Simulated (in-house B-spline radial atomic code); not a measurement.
**Mc³⁺: a fraction of an electron removed from 7s**

How does the BHandHLYP energy of Mc³⁺ change when part of an electron is removed from 7s?

Method: non-relativistic BHandHLYP, spin-polarised, spherical fractional occupations, point nucleus, basis-set limit. Code: in-house B-spline radial atomic code version 1.

## (1) What is computed

```
element       : moscovium (Z = 115)
charge        : +3
electrons     : 112
configuration : [Rn] 5f14 6d10 7s2
Hamiltonian   : non-relativistic
nucleus       : point
```

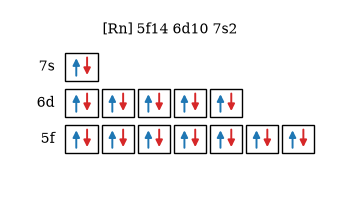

The shells outside the core, filled by Hund's rule for the drawing.

Where spins are not typed, each open shell is filled with up spins first.

## (2) The start, at fraction 0

Settings of the run:

```ini
Z = 115
electrons = 112.0
configuration = [Rn] 5f14 6d10 7s2
hamiltonian = nr
method = bhandhlyp
spin_polarised = True
```

## (3) 0.12 electron removed from 7s

Settings of the run:

```ini
Z = 115
electrons = 111.88
configuration = [Rn] 5f14 6d10 7s1.88
hamiltonian = nr
method = bhandhlyp
spin_polarised = True
```

## (4) 0.18 electron removed from 7s

Settings of the run:

```ini
Z = 115
electrons = 111.82
configuration = [Rn] 5f14 6d10 7s1.82
hamiltonian = nr
method = bhandhlyp
spin_polarised = True
```

## (5) 0.29 electron removed from 7s

Settings of the run:

```ini
Z = 115
electrons = 111.71
configuration = [Rn] 5f14 6d10 7s1.71
hamiltonian = nr
method = bhandhlyp
spin_polarised = True
```

## (6) 0.48 electron removed from 7s

Settings of the run:

```ini
Z = 115
electrons = 111.52
configuration = [Rn] 5f14 6d10 7s1.52
hamiltonian = nr
method = bhandhlyp
spin_polarised = True
```

## (7) 0.5 electron removed from 7s

Settings of the run:

```ini
Z = 115
electrons = 111.5
configuration = [Rn] 5f14 6d10 7s1.5
hamiltonian = nr
method = bhandhlyp
spin_polarised = True
```

## (8) 0.54 electron removed from 7s

Settings of the run:

```ini
Z = 115
electrons = 111.46
configuration = [Rn] 5f14 6d10 7s1.46
hamiltonian = nr
method = bhandhlyp
spin_polarised = True
```

## (9) 0.67 electron removed from 7s

Settings of the run:

```ini
Z = 115
electrons = 111.33
configuration = [Rn] 5f14 6d10 7s1.33
hamiltonian = nr
method = bhandhlyp
spin_polarised = True
```

## (10) 0.75 electron removed from 7s

Settings of the run:

```ini
Z = 115
electrons = 111.25
configuration = [Rn] 5f14 6d10 7s1.25
hamiltonian = nr
method = bhandhlyp
spin_polarised = True
```

## (11) 0.88 electron removed from 7s

Settings of the run:

```ini
Z = 115
electrons = 111.12
configuration = [Rn] 5f14 6d10 7s1.12
hamiltonian = nr
method = bhandhlyp
spin_polarised = True
```

## (12) 1 electron removed from 7s

Settings of the run:

```ini
Z = 115
electrons = 111.0
configuration = [Rn] 5f14 6d10 7s1
hamiltonian = nr
method = bhandhlyp
spin_polarised = True
```

How does the energy change with the fraction, and which way and how far does it bend from the straight line between the ends?

The runs gave:

| fraction | energy change (eV) | less the straight line (eV) | level 7s down (eV) | sum of <r²> (bohr²) |
| --- | --- | --- | --- | --- |
| 0 | 0.0000 | 0.0000 | -33.720 | 63.217 |
| 0.12 | 4.0761 | -0.2231 | -34.215 | 62.247 |
| 0.18 | 6.1364 | -0.3124 | -34.463 | 61.765 |
| 0.29 | 9.9526 | -0.4372 | -34.921 | 60.886 |
| 0.48 | 16.6631 | -0.5338 | -35.719 | 59.382 |
| 0.5 | 17.3783 | -0.5351 | -35.804 | 59.225 |
| 0.54 | 18.8139 | -0.5326 | -35.974 | 58.911 |
| 0.67 | 23.5267 | -0.4773 | -36.533 | 57.896 |
| 0.75 | 26.4634 | -0.4068 | -36.885 | 57.275 |
| 0.88 | 31.2963 | -0.2313 | -37.472 | 56.272 |
| 1 | 35.8269 | 0.0000 | empty | 55.353 |

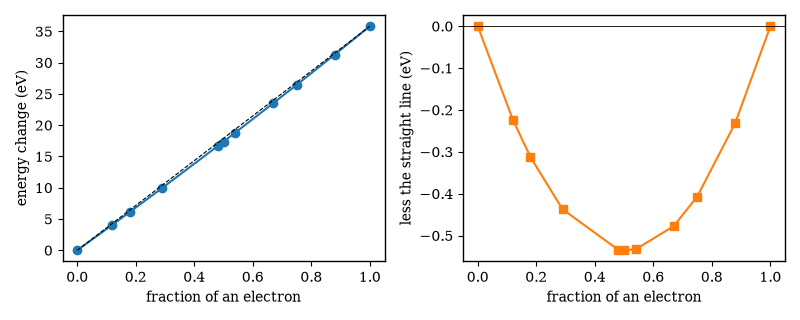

Energy against the fraction, with the straight line between the ends (left), and the difference from it (right).

From fraction 0 to 1 the energy changes by 35.827 eV. It sags under the straight line by up to 0.54 eV (at 0.5); exact theory is straight between whole electron numbers, so this convex bend is an error (delocalisation) that favours fractional charges. Slater's transition state, the slope from the orbital energy at fraction 0.5 (Janak's theorem), gives 35.804 eV for the whole step.

Run times: 11 timed runs behind this took 0.25 to 0.39 s of wall time each (median 0.26 s), on one thread (processor not recorded).
